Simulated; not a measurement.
**Molecular dynamics, with input and output: BH₂SO₂ (part 1 of 4)**

System: BH₂SO₂, multiplicity 2.
Method: UKS PBE/def2-SVPD.

It belongs to a series of runs on one base structure; here: dynamics from the highest image of the converged band. Figures and captions count atoms from 1; the log counts them from 0 in places.

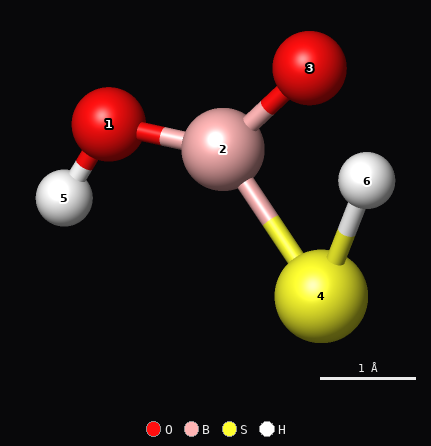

**Figure 1.** The starting structure (ball-and-stick view, seen at a tilt; atoms are numbered from 1 in the order of the input). Bond lengths as drawn: B–O 1.35 to 1.36 Å, B–S 1.88 Å, H–O 0.97 Å and H–S 1.52 Å.

## Input
```yaml
crystal:
  periodic: [false, false, false]
  atoms:
    - { symbol: O, position_ang: [0.385102, 1.253425, -0.756499] }
    - { symbol: B, position_ang: [0.210425, 0.09979, -0.070456] }
    - { symbol: O, position_ang: [1.123351, -0.658207, 0.591727] }
    - { symbol: S, position_ang: [-1.242519, -1.047507, 0.248989] }
    - { symbol: H, position_ang: [-0.414828, 1.603194, -1.179549] }
    - { symbol: H, position_ang: [-0.019331, -1.314695, 1.119588] }
magnetization:
  spin_polarized: true
  initial_magnetization: 1
basis:
  gaussian: { orbitals: def2-SVPD }
hamiltonian:
  xc: pbe
md:
  timestep: 0.5
  n_steps: 200
  ensemble: nve
  temperature: 100.0
  initial_velocities: maxwell_boltzmann
  seed: 6358
```

Run on 2 threads of Intel Xeon (Sapphire Rapids), 16 GiB of memory available, shared host.

Launched with:
```bash
dft run input.yaml --threads 2 --pin off --max-ram 3072MiB --backend cpu --events-out ev --progress --plain --runs-dir out
```

## The program's output
```
Engine: dft, x86_64-unknown-linux-gnu
Functional definition: PBE
  parameter kappa = 0.804
  parameter beta = 0.06672455060314922
  exchange = pbe_x(kappa = kappa, mu = beta*pi^2/3)
  correlation = pbe_c(beta = beta)
927 factors; their error is unknown
mean field evaluation 1: about -15609.2202 eV, gradient 5.8e1 eV
mean field evaluation 2: about -15371.4548 eV, gradient 1.8e2 eV
mean field evaluation 4: about -15607.8052 eV, gradient 5.8e1 eV
mean field evaluation 8: about -15622.8674 eV, gradient 7.3e-1 eV
mean field evaluation 16: about -15622.8415 eV, gradient 1.9e-3 eV
mean field evaluation 32: about -15622.2975 eV, gradient 4.8e0 eV
mean field -15622.84154318 eV, -574.1288371694 hartree, gradient 1.3e-5 eV, S^2 0.754438; 3 other end points of the search recorded, 0 dependent functions left out
the calculation of the forces begins
reference -15622.84159197 eV, -574.1288389624 hartree; 20, 19 occupied and 89, 90 virtual orbitals, 927 factors
md step     0: t =     0.00 fs  T =   100.0 K  F+E_penalty+E_count = -15622.84154318 eV  E_kin = 0.051704 eV  conserved = -15622.78983918 eV  (72 SCF iters)
these checks for a lower state are left out or cut short: starts, cluster_reference, orbital_swaps, neighbouring_geometries, increment
927 factors; their error is unknown
mean field -15622.84065404 eV, -574.1288044941 hartree, gradient 1.2e-5 eV, S^2 0.754439; 0 other end points of the search recorded, 0 dependent functions left out
the calculation of the forces begins
reference -15622.84070280 eV, -574.1288062860 hartree; 20, 19 occupied and 89, 90 virtual orbitals, 927 factors
md step     1: t =     0.50 fs  T =    98.3 K  F+E_penalty+E_count = -15622.84065404 eV  E_kin = 0.050832 eV  conserved = -15622.78982225 eV  (38 SCF iters)
[... from here on the SCF iterations and repeated set-up lines of each step are left out, up to the last step ...]
md step     2: t =     1.00 fs  T =    94.0 K  F+E_penalty+E_count = -15622.83836050 eV  E_kin = 0.048582 eV  conserved = -15622.78977810 eV  (38 SCF iters)
md step     3: t =     1.50 fs  T =    88.2 K  F+E_penalty+E_count = -15622.83535422 eV  E_kin = 0.045627 eV  conserved = -15622.78972674 eV  (38 SCF iters)
md step     4: t =     2.00 fs  T =    82.7 K  F+E_penalty+E_count = -15622.83244381 eV  E_kin = 0.042756 eV  conserved = -15622.78968829 eV  (38 SCF iters)
md step     5: t =     2.50 fs  T =    78.5 K  F+E_penalty+E_count = -15622.83023793 eV  E_kin = 0.040562 eV  conserved = -15622.78967544 eV  (39 SCF iters)
md step     6: t =     3.00 fs  T =    75.9 K  F+E_penalty+E_count = -15622.82894375 eV  E_kin = 0.039254 eV  conserved = -15622.78968948 eV  (38 SCF iters)
md step     7: t =     3.50 fs  T =    74.7 K  F+E_penalty+E_count = -15622.82834649 eV  E_kin = 0.038627 eV  conserved = -15622.78971997 eV  (38 SCF iters)
md step     8: t =     4.00 fs  T =    73.9 K  F+E_penalty+E_count = -15622.82797628 eV  E_kin = 0.038228 eV  conserved = -15622.78974793 eV  (38 SCF iters)
md step     9: t =     4.50 fs  T =    72.8 K  F+E_penalty+E_count = -15622.82740784 eV  E_kin = 0.037655 eV  conserved = -15622.78975283 eV  (39 SCF iters)
md step    10: t =     5.00 fs  T =    71.3 K  F+E_penalty+E_count = -15622.82657925 eV  E_kin = 0.036857 eV  conserved = -15622.78972229 eV  (38 SCF iters)
md step    11: t =     5.50 fs  T =    70.2 K  F+E_penalty+E_count = -15622.82597818 eV  E_kin = 0.036318 eV  conserved = -15622.78966034 eV  (37 SCF iters)
md step    12: t =     6.00 fs  T =    71.5 K  F+E_penalty+E_count = -15622.82657265 eV  E_kin = 0.036985 eV  conserved = -15622.78958805 eV  (36 SCF iters)
md step    13: t =     6.50 fs  T =    77.3 K  F+E_penalty+E_count = -15622.82948568 eV  E_kin = 0.039953 eV  conserved = -15622.78953227 eV  (36 SCF iters)
md step    14: t =     7.00 fs  T =    89.1 K  F+E_penalty+E_count = -15622.83558678 eV  E_kin = 0.046079 eV  conserved = -15622.78950789 eV  (36 SCF iters)
md step    15: t =     7.50 fs  T =   107.8 K  F+E_penalty+E_count = -15622.84526820 eV  E_kin = 0.055762 eV  conserved = -15622.78950596 eV  (36 SCF iters)
md step    16: t =     8.00 fs  T =   133.6 K  F+E_penalty+E_count = -15622.85858535 eV  E_kin = 0.069089 eV  conserved = -15622.78949661 eV  (36 SCF iters)
md step    17: t =     8.50 fs  T =   166.9 K  F+E_penalty+E_count = -15622.87571447 eV  E_kin = 0.086269 eV  conserved = -15622.78944549 eV  (37 SCF iters)
md step    18: t =     9.00 fs  T =   209.2 K  F+E_penalty+E_count = -15622.89748592 eV  E_kin = 0.108155 eV  conserved = -15622.78933093 eV  (37 SCF iters)
md step    19: t =     9.50 fs  T =   264.2 K  F+E_penalty+E_count = -15622.92573315 eV  E_kin = 0.136580 eV  conserved = -15622.78915274 eV  (37 SCF iters)
md step    20: t =    10.00 fs  T =   337.3 K  F+E_penalty+E_count = -15622.96331747 eV  E_kin = 0.174382 eV  conserved = -15622.78893539 eV  (38 SCF iters)
md step    21: t =    10.50 fs  T =   435.3 K  F+E_penalty+E_count = -15623.01379251 eV  E_kin = 0.225063 eV  conserved = -15622.78872947 eV  (37 SCF iters)
md step    22: t =    11.00 fs  T =   564.8 K  F+E_penalty+E_count = -15623.08067319 eV  E_kin = 0.292045 eV  conserved = -15622.78862840 eV  (39 SCF iters)
md step    23: t =    11.50 fs  T =   729.8 K  F+E_penalty+E_count = -15623.16610797 eV  E_kin = 0.377312 eV  conserved = -15622.78879607 eV  (38 SCF iters)
md step    24: t =    12.00 fs  T =   926.6 K  F+E_penalty+E_count = -15623.26858449 eV  E_kin = 0.479093 eV  conserved = -15622.78949192 eV  (38 SCF iters)
md step    25: t =    12.50 fs  T =  1138.0 K  F+E_penalty+E_count = -15623.37942592 eV  E_kin = 0.588410 eV  conserved = -15622.79101574 eV  (37 SCF iters)
md step    26: t =    13.00 fs  T =  1326.3 K  F+E_penalty+E_count = -15623.47913708 eV  E_kin = 0.685745 eV  conserved = -15622.79339204 eV  (37 SCF iters)
md step    27: t =    13.50 fs  T =  1436.7 K  F+E_penalty+E_count = -15623.53845635 eV  E_kin = 0.742813 eV  conserved = -15622.79564327 eV  (36 SCF iters)
md step    28: t =    14.00 fs  T =  1428.7 K  F+E_penalty+E_count = -15623.53398075 eV  E_kin = 0.738695 eV  conserved = -15622.79528527 eV  (37 SCF iters)
md step    29: t =    14.50 fs  T =  1338.3 K  F+E_penalty+E_count = -15623.48235724 eV  E_kin = 0.691970 eV  conserved = -15622.79038756 eV  (37 SCF iters)
md step    30: t =    15.00 fs  T =  1306.1 K  F+E_penalty+E_count = -15623.46006058 eV  E_kin = 0.675318 eV  conserved = -15622.78474225 eV  (38 SCF iters)
md step    31: t =    15.50 fs  T =  1468.5 K  F+E_penalty+E_count = -15623.54529349 eV  E_kin = 0.759285 eV  conserved = -15622.78600831 eV  (37 SCF iters)
md step    32: t =    16.00 fs  T =  1790.2 K  F+E_penalty+E_count = -15623.71902832 eV  E_kin = 0.925615 eV  conserved = -15622.79341290 eV  (35 SCF iters)
md step    33: t =    16.50 fs  T =  2084.5 K  F+E_penalty+E_count = -15623.87657552 eV  E_kin = 1.077781 eV  conserved = -15622.79879450 eV  (35 SCF iters)
md step    34: t =    17.00 fs  T =  2198.7 K  F+E_penalty+E_count = -15623.93570168 eV  E_kin = 1.136800 eV  conserved = -15622.79890211 eV  (36 SCF iters)
md step    35: t =    17.50 fs  T =  2111.1 K  F+E_penalty+E_count = -15623.88756715 eV  E_kin = 1.091514 eV  conserved = -15622.79605317 eV  (36 SCF iters)
md step    36: t =    18.00 fs  T =  1889.5 K  F+E_penalty+E_count = -15623.76979046 eV  E_kin = 0.976928 eV  conserved = -15622.79286197 eV  (36 SCF iters)
md step    37: t =    18.50 fs  T =  1621.6 K  F+E_penalty+E_count = -15623.62884873 eV  E_kin = 0.838420 eV  conserved = -15622.79042885 eV  (69 SCF iters)
md step    38: t =    19.00 fs  T =  1379.1 K  F+E_penalty+E_count = -15623.50194787 eV  E_kin = 0.713069 eV  conserved = -15622.78887876 eV  (38 SCF iters)
md step    39: t =    19.50 fs  T =  1209.9 K  F+E_penalty+E_count = -15623.41360864 eV  E_kin = 0.625577 eV  conserved = -15622.78803115 eV  (38 SCF iters)
md step    40: t =    20.00 fs  T =  1140.8 K  F+E_penalty+E_count = -15623.37757055 eV  E_kin = 0.589858 eV  conserved = -15622.78771304 eV  (37 SCF iters)
md step    41: t =    20.50 fs  T =  1182.1 K  F+E_penalty+E_count = -15623.39904757 eV  E_kin = 0.611184 eV  conserved = -15622.78786326 eV  (36 SCF iters)
md step    42: t =    21.00 fs  T =  1328.6 K  F+E_penalty+E_count = -15623.47552784 eV  E_kin = 0.686958 eV  conserved = -15622.78857016 eV  (37 SCF iters)
md step    43: t =    21.50 fs  T =  1557.7 K  F+E_penalty+E_count = -15623.59547879 eV  E_kin = 0.805388 eV  conserved = -15622.79009063 eV  (36 SCF iters)
md step    44: t =    22.00 fs  T =  1822.0 K  F+E_penalty+E_count = -15623.73481985 eV  E_kin = 0.942025 eV  conserved = -15622.79279440 eV  (37 SCF iters)
md step    45: t =    22.50 fs  T =  2041.7 K  F+E_penalty+E_count = -15623.85246278 eV  E_kin = 1.055659 eV  conserved = -15622.79680407 eV  (38 SCF iters)
md step    46: t =    23.00 fs  T =  2108.6 K  F+E_penalty+E_count = -15623.89113722 eV  E_kin = 1.090220 eV  conserved = -15622.80091760 eV  (37 SCF iters)
md step    47: t =    23.50 fs  T =  1930.9 K  F+E_penalty+E_count = -15623.79951248 eV  E_kin = 0.998371 eV  conserved = -15622.80114119 eV  (37 SCF iters)
md step    48: t =    24.00 fs  T =  1544.8 K  F+E_penalty+E_count = -15623.59166562 eV  E_kin = 0.798742 eV  conserved = -15622.79292351 eV  (37 SCF iters)
md step    49: t =    24.50 fs  T =  1195.9 K  F+E_penalty+E_count = -15623.39995385 eV  E_kin = 0.618339 eV  conserved = -15622.78161494 eV  (36 SCF iters)
md step    50: t =    25.00 fs  T =  1166.3 K  F+E_penalty+E_count = -15623.38528484 eV  E_kin = 0.603041 eV  conserved = -15622.78224425 eV  (36 SCF iters)
md step    51: t =    25.50 fs  T =  1441.9 K  F+E_penalty+E_count = -15623.53918035 eV  E_kin = 0.745500 eV  conserved = -15622.79368043 eV  (36 SCF iters)
md step    52: t =    26.00 fs  T =  1734.2 K  F+E_penalty+E_count = -15623.69756394 eV  E_kin = 0.896675 eV  conserved = -15622.80088868 eV  (37 SCF iters)
md step    53: t =    26.50 fs  T =  1819.7 K  F+E_penalty+E_count = -15623.74076525 eV  E_kin = 0.940870 eV  conserved = -15622.79989501 eV  (36 SCF iters)
md step    54: t =    27.00 fs  T =  1683.6 K  F+E_penalty+E_count = -15623.66600418 eV  E_kin = 0.870475 eV  conserved = -15622.79552875 eV  (37 SCF iters)
md step    55: t =    27.50 fs  T =  1426.7 K  F+E_penalty+E_count = -15623.52916174 eV  E_kin = 0.737648 eV  conserved = -15622.79151377 eV  (36 SCF iters)
md step    56: t =    28.00 fs  T =  1159.3 K  F+E_penalty+E_count = -15623.38826269 eV  E_kin = 0.599382 eV  conserved = -15622.78888080 eV  (37 SCF iters)
md step    57: t =    28.50 fs  T =   959.8 K  F+E_penalty+E_count = -15623.28373571 eV  E_kin = 0.496270 eV  conserved = -15622.78746564 eV  (37 SCF iters)
md step    58: t =    29.00 fs  T =   872.9 K  F+E_penalty+E_count = -15623.23821499 eV  E_kin = 0.451300 eV  conserved = -15622.78691540 eV  (37 SCF iters)
md step    59: t =    29.50 fs  T =   916.2 K  F+E_penalty+E_count = -15623.26072998 eV  E_kin = 0.473695 eV  conserved = -15622.78703457 eV  (37 SCF iters)
md step    60: t =    30.00 fs  T =  1085.9 K  F+E_penalty+E_count = -15623.34930512 eV  E_kin = 0.561438 eV  conserved = -15622.78786713 eV  (38 SCF iters)
md step    61: t =    30.50 fs  T =  1355.1 K  F+E_penalty+E_count = -15623.49035895 eV  E_kin = 0.700653 eV  conserved = -15622.78970622 eV  (37 SCF iters)
md step    62: t =    31.00 fs  T =  1666.9 K  F+E_penalty+E_count = -15623.65485620 eV  E_kin = 0.861863 eV  conserved = -15622.79299365 eV  (37 SCF iters)
md step    63: t =    31.50 fs  T =  1925.5 K  F+E_penalty+E_count = -15623.79337572 eV  E_kin = 0.995578 eV  conserved = -15622.79779762 eV  (37 SCF iters)
md step    64: t =    32.00 fs  T =  2005.1 K  F+E_penalty+E_count = -15623.83904656 eV  E_kin = 1.036698 eV  conserved = -15622.80234826 eV  (38 SCF iters)
md step    65: t =    32.50 fs  T =  1814.9 K  F+E_penalty+E_count = -15623.73977377 eV  E_kin = 0.938396 eV  conserved = -15622.80137796 eV  (38 SCF iters)
md step    66: t =    33.00 fs  T =  1440.2 K  F+E_penalty+E_count = -15623.53507158 eV  E_kin = 0.744640 eV  conserved = -15622.79043188 eV  (38 SCF iters)
md step    67: t =    33.50 fs  T =  1201.1 K  F+E_penalty+E_count = -15623.40042519 eV  E_kin = 0.621019 eV  conserved = -15622.77940637 eV  (41 SCF iters)
md step    68: t =    34.00 fs  T =  1369.7 K  F+E_penalty+E_count = -15623.49295314 eV  E_kin = 0.708209 eV  conserved = -15622.78474463 eV  (41 SCF iters)
md step    69: t =    34.50 fs  T =  1817.0 K  F+E_penalty+E_count = -15623.73770214 eV  E_kin = 0.939452 eV  conserved = -15622.79825064 eV  (38 SCF iters)
md step    70: t =    35.00 fs  T =  2182.6 K  F+E_penalty+E_count = -15623.93200557 eV  E_kin = 1.128480 eV  conserved = -15622.80352562 eV  (37 SCF iters)
md step    71: t =    35.50 fs  T =  2270.5 K  F+E_penalty+E_count = -15623.97437364 eV  E_kin = 1.173921 eV  conserved = -15622.80045233 eV  (37 SCF iters)
md step    72: t =    36.00 fs  T =  2117.3 K  F+E_penalty+E_count = -15623.88999190 eV  E_kin = 1.094751 eV  conserved = -15622.79524061 eV  (37 SCF iters)
md step    73: t =    36.50 fs  T =  1851.1 K  F+E_penalty+E_count = -15623.74821324 eV  E_kin = 0.957079 eV  conserved = -15622.79113410 eV  (37 SCF iters)
md step    74: t =    37.00 fs  T =  1587.6 K  F+E_penalty+E_count = -15623.60951595 eV  E_kin = 0.820872 eV  conserved = -15622.78864359 eV  (38 SCF iters)
md step    75: t =    37.50 fs  T =  1402.8 K  F+E_penalty+E_count = -15623.51271709 eV  E_kin = 0.725319 eV  conserved = -15622.78739823 eV  (91 SCF iters)
md step    76: t =    38.00 fs  T =  1336.4 K  F+E_penalty+E_count = -15623.47798042 eV  E_kin = 0.690955 eV  conserved = -15622.78702495 eV  (39 SCF iters)
md step    77: t =    38.50 fs  T =  1400.5 K  F+E_penalty+E_count = -15623.51149304 eV  E_kin = 0.724108 eV  conserved = -15622.78738517 eV  (38 SCF iters)
md step    78: t =    39.00 fs  T =  1583.5 K  F+E_penalty+E_count = -15623.60734902 eV  E_kin = 0.818745 eV  conserved = -15622.78860360 eV  (39 SCF iters)
md step    79: t =    39.50 fs  T =  1846.9 K  F+E_penalty+E_count = -15623.74592005 eV  E_kin = 0.954906 eV  conserved = -15622.79101417 eV  (38 SCF iters)
md step    80: t =    40.00 fs  T =  2117.6 K  F+E_penalty+E_count = -15623.88977391 eV  E_kin = 1.094889 eV  conserved = -15622.79488510 eV  (40 SCF iters)
md step    81: t =    40.50 fs  T =  2287.1 K  F+E_penalty+E_count = -15623.98204157 eV  E_kin = 1.182520 eV  conserved = -15622.79952130 eV  (40 SCF iters)
md step    82: t =    41.00 fs  T =  2242.6 K  F+E_penalty+E_count = -15623.96115666 eV  E_kin = 1.159514 eV  conserved = -15622.80164270 eV  (40 SCF iters)
md step    83: t =    41.50 fs  T =  1965.8 K  F+E_penalty+E_count = -15623.81232285 eV  E_kin = 1.016406 eV  conserved = -15622.79591681 eV  (40 SCF iters)
md step    84: t =    42.00 fs  T =  1647.4 K  F+E_penalty+E_count = -15623.63576626 eV  E_kin = 0.851764 eV  conserved = -15622.78400212 eV  (39 SCF iters)
md step    85: t =    42.50 fs  T =  1593.8 K  F+E_penalty+E_count = -15623.60482167 eV  E_kin = 0.824051 eV  conserved = -15622.78077045 eV  (39 SCF iters)
md step    86: t =    43.00 fs  T =  1881.8 K  F+E_penalty+E_count = -15623.76419507 eV  E_kin = 0.972970 eV  conserved = -15622.79122527 eV  (40 SCF iters)
md step    87: t =    43.50 fs  T =  2255.5 K  F+E_penalty+E_count = -15623.96684086 eV  E_kin = 1.166183 eV  conserved = -15622.80065789 eV  (38 SCF iters)
md step    88: t =    44.00 fs  T =  2442.8 K  F+E_penalty+E_count = -15624.06439541 eV  E_kin = 1.263022 eV  conserved = -15622.80137342 eV  (37 SCF iters)
md step    89: t =    44.50 fs  T =  2378.6 K  F+E_penalty+E_count = -15624.02724464 eV  E_kin = 1.229838 eV  conserved = -15622.79740665 eV  (38 SCF iters)
md step    90: t =    45.00 fs  T =  2144.7 K  F+E_penalty+E_count = -15623.90215235 eV  E_kin = 1.108914 eV  conserved = -15622.79323869 eV  (40 SCF iters)
md step    91: t =    45.50 fs  T =  1850.7 K  F+E_penalty+E_count = -15623.74728697 eV  E_kin = 0.956895 eV  conserved = -15622.79039204 eV  (40 SCF iters)
md step    92: t =    46.00 fs  T =  1579.0 K  F+E_penalty+E_count = -15623.60520398 eV  E_kin = 0.816391 eV  conserved = -15622.78881291 eV  (38 SCF iters)
md step    93: t =    46.50 fs  T =  1378.0 K  F+E_penalty+E_count = -15623.50059127 eV  E_kin = 0.712494 eV  conserved = -15622.78809745 eV  (42 SCF iters)
md step    94: t =    47.00 fs  T =  1270.9 K  F+E_penalty+E_count = -15623.44502482 eV  E_kin = 0.657097 eV  conserved = -15622.78792816 eV  (43 SCF iters)
md step    95: t =    47.50 fs  T =  1263.3 K  F+E_penalty+E_count = -15623.44132568 eV  E_kin = 0.653170 eV  conserved = -15622.78815597 eV  (43 SCF iters)
md step    96: t =    48.00 fs  T =  1347.9 K  F+E_penalty+E_count = -15623.48574119 eV  E_kin = 0.696944 eV  conserved = -15622.78879729 eV  (43 SCF iters)
md step    97: t =    48.50 fs  T =  1504.3 K  F+E_penalty+E_count = -15623.56780224 eV  E_kin = 0.777777 eV  conserved = -15622.79002489 eV  (41 SCF iters)
md step    98: t =    49.00 fs  T =  1694.1 K  F+E_penalty+E_count = -15623.66804218 eV  E_kin = 0.875915 eV  conserved = -15622.79212749 eV  (37 SCF iters)
md step    99: t =    49.50 fs  T =  1855.1 K  F+E_penalty+E_count = -15623.75448389 eV  E_kin = 0.959183 eV  conserved = -15622.79530105 eV  (42 SCF iters)
md step   100: t =    50.00 fs  T =  1900.5 K  F+E_penalty+E_count = -15623.78163609 eV  E_kin = 0.982653 eV  conserved = -15622.79898269 eV  (41 SCF iters)
md step   101: t =    50.50 fs  T =  1743.8 K  F+E_penalty+E_count = -15623.70230047 eV  E_kin = 0.901624 eV  conserved = -15622.80067694 eV  (42 SCF iters)
md step   102: t =    51.00 fs  T =  1375.0 K  F+E_penalty+E_count = -15623.50712542 eV  E_kin = 0.710949 eV  conserved = -15622.79617671 eV  (41 SCF iters)
md step   103: t =    51.50 fs  T =   955.8 K  F+E_penalty+E_count = -15623.27994343 eV  E_kin = 0.494164 eV  conserved = -15622.78577925 eV  (41 SCF iters)
md step   104: t =    52.00 fs  T =   769.0 K  F+E_penalty+E_count = -15623.17819254 eV  E_kin = 0.397624 eV  conserved = -15622.78056896 eV  (40 SCF iters)
md step   105: t =    52.50 fs  T =   944.2 K  F+E_penalty+E_count = -15623.27596281 eV  E_kin = 0.488172 eV  conserved = -15622.78779046 eV  (40 SCF iters)
md step   106: t =    53.00 fs  T =  1301.0 K  F+E_penalty+E_count = -15623.47008531 eV  E_kin = 0.672644 eV  conserved = -15622.79744094 eV  (39 SCF iters)
```

Run time: the PBE/def2-SVPD dynamics run behind this (6 atoms in its input) took 5.2 min of wall time on 2 threads of Intel Xeon Platinum 8488C (Sapphire Rapids). The machine was shared with other jobs. The program was a development build.
